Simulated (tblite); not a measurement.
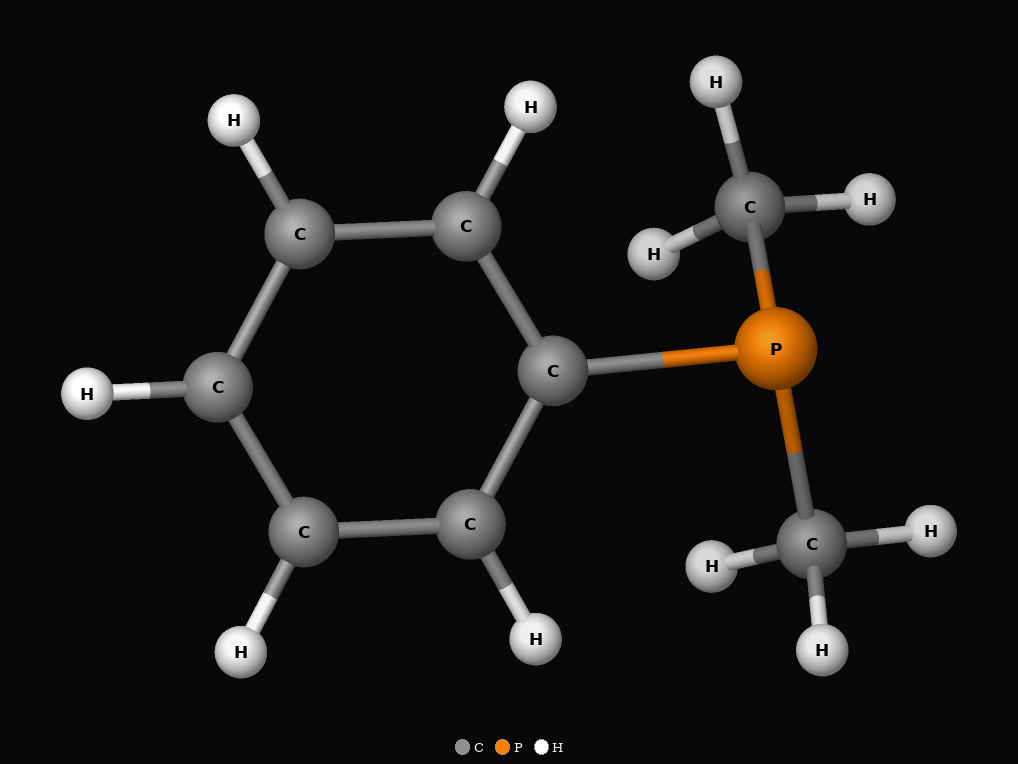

Rendered structure (ball-and-stick style).

Computed geometry: GFN2-xTB optimisation. A GFN2-xTB frequency run at this geometry shows a minimum.

Q: Give the formula.

A: C8H11P, 20 atoms: 8 carbon, 11 hydrogen and 1 phosphorus.

Q: What is the point group of this geometry?

A: C1.

Q: Describe its rings.

A: Independent rings (smallest set): 1 of 6 members, 1 of them aromatic.

Q: Write the SMILES.

A: CP(C)c1ccccc1

Q: How many bonds of each kind are drawn?

A: 11 C–H, 6 C–C, 3 C–P.

Cost: the GFN2-xTB harmonic vibrations run behind this (20 atoms in its input) took 0.81 s (wall time) on one thread of AMD EPYC 7R13, with a peak memory of 0.18 GiB. The host was shared, so the time is rough.
